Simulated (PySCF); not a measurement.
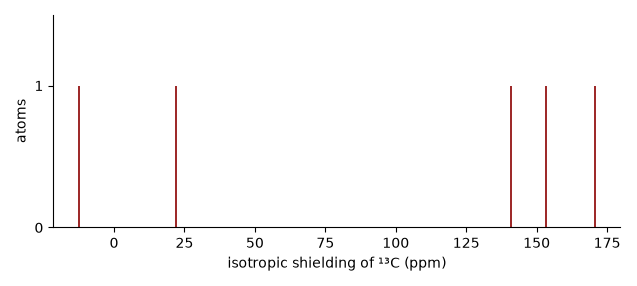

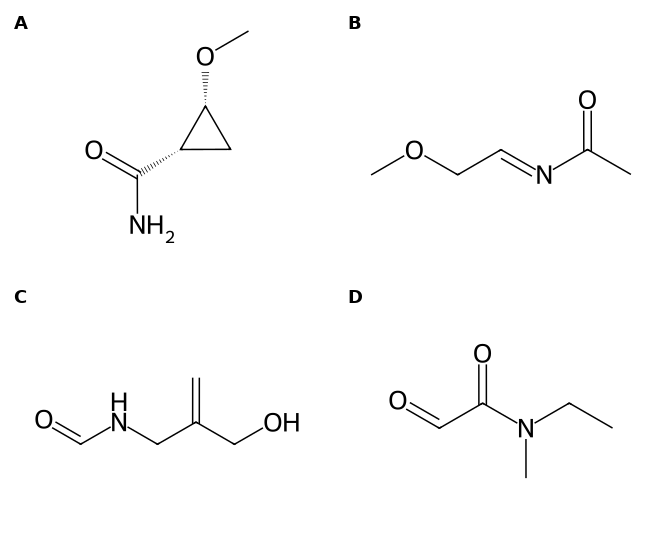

The sticks are computed shieldings of one of the molecules, for one fixed geometry (GFN2-xTB) with near-equal lines merged to their mean. Low shielding means a high chemical shift. Method: GIAO PBE0/pcSseg-1 NMR shielding, non-relativistic, gas phase (PySCF 2.14.0).

### Match the spectrum to a structure.

D, `CCN(C)C(=O)C=O`. Its 5 C atoms give lines at −12.5, 22.1, 140.7, 153.4, 170.6 ppm.

Timing: 4 timed runs behind this (PBE0/pcSseg-1 NMR shielding; inputs of 17 atoms) took 24 to 28 s of wall time each, on one thread of Arm Neoverse V1 or Arm Neoverse V2. The hosts were shared, so the times are rough.
